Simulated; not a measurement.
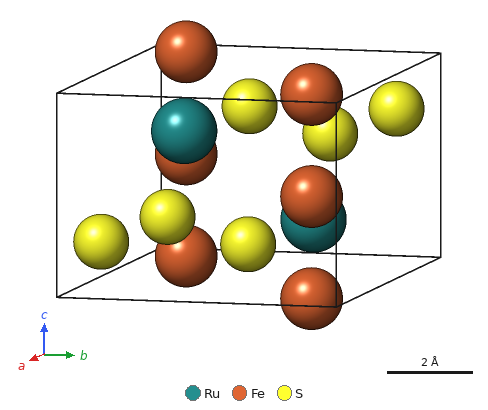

This spheres-only model is shown slightly off an axis. Atoms at the boundary of the simulation cell (the box) are drawn once for each face, edge or corner they touch.

```
CELL_PARAMETERS angstrom
4.29142 5.22159 0.00000
4.29142 -5.22159 0.00000
0.00000 0.00000 -4.94271
ATOMIC_POSITIONS crystal
Ru 0.66840 0.33160 0.75000
Ru 0.33160 0.66840 0.25000
Fe 0.85820 0.85820 0.00000
Fe 0.14180 0.14180 0.50000
Fe 0.14180 0.14180 0.00000
Fe 0.85820 0.85820 0.50000
S 0.11550 0.88450 0.75000
S 0.88450 0.11550 0.25000
S 0.62340 0.83700 0.75000
S 0.37660 0.16300 0.25000
S 0.83700 0.62340 0.25000
S 0.16300 0.37660 0.75000
```

Results below were computed with DFT, PAW plane waves, PBE; the settings were a 420 eV plane-wave basis, k-point mesh 5×5×7, Fermi-Dirac smearing of 0.1 eV, no spin polarisation (a spin-restricted run, not always the ground state).

How charged are the atoms, by the Bader scheme?

Answer. Fe +0.58 e; Ru +0.44 e; S -0.56 to -0.52 e.

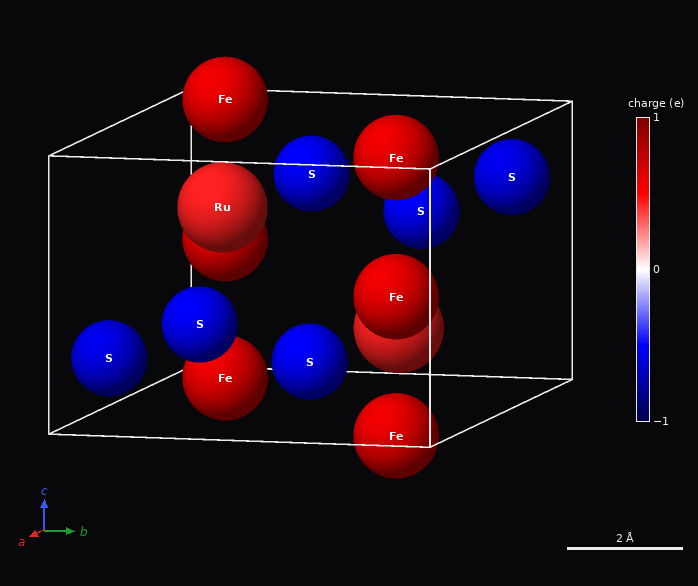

The atoms coloured by those charges.

Provenance: a generated cell, made by putting these elements into a known structure type (the compound may or may not exist in this form); not relaxed. It went into a calculation with the program.

At this level of theory the cell isn't at rest (compressed, at 6 GPa and force components up to 2.9 eV/Å), so its distances can differ from those at equilibrium, the more so the softer the solid.

The run behind this (12 atoms in its input) took 3.1 min of wall time on one thread (processor not recorded). The program was a development build.
